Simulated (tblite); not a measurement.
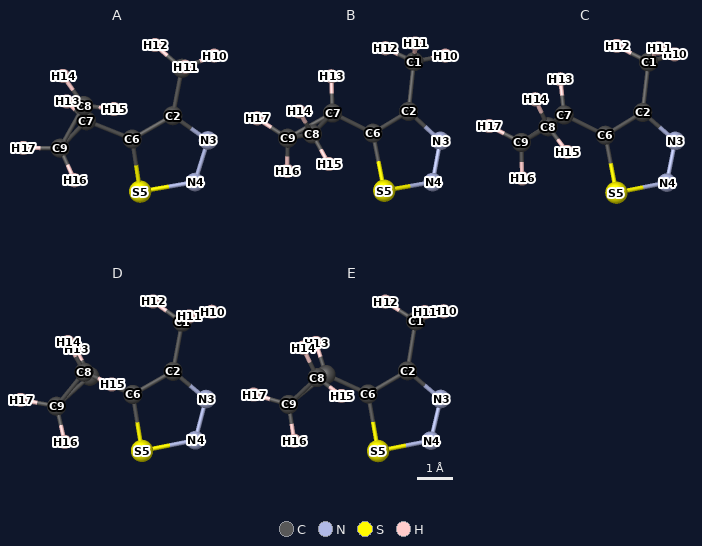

5 geometries from one relaxation of C$_{6}$H$_{8}$N$_{2}$S, in shuffled order. A ball-and-stick model, seen at a tilt.

All numbers below come from GFN2-xTB geometry optimisation, gas phase in tblite. 

> Put them in the order of the run, from the start to the converged end.

A, D, E, C, B. They are steps 0, 62, 71, 81, 155, at +41.0 kJ/mol, +7.34 kJ/mol, +5.42 kJ/mol, +3.38 kJ/mol relative to the last. After 155 geometry steps the energy has fallen by 41.0 kJ/mol. H15 moves most after the best rigid fit: 1.72 Å. By element the largest moves are H 1.72 Å, S 1.22 Å, C 0.93 Å, N 0.71 Å. Among the contacts that change: C6–C7 1.554 → 1.458 Å, N3–N4 1.334 → 1.255 Å, C2–N3 1.377 → 1.342 Å, C1–H10 1.108 → 1.086 Å. Among the angles between lasting bonds that change: C2–N3–N4 112.5° → 115.7°, N4–S5–C6 93.5° → 91.4°. Among other motions, torsion angles change about C6–C7 by about 85°.
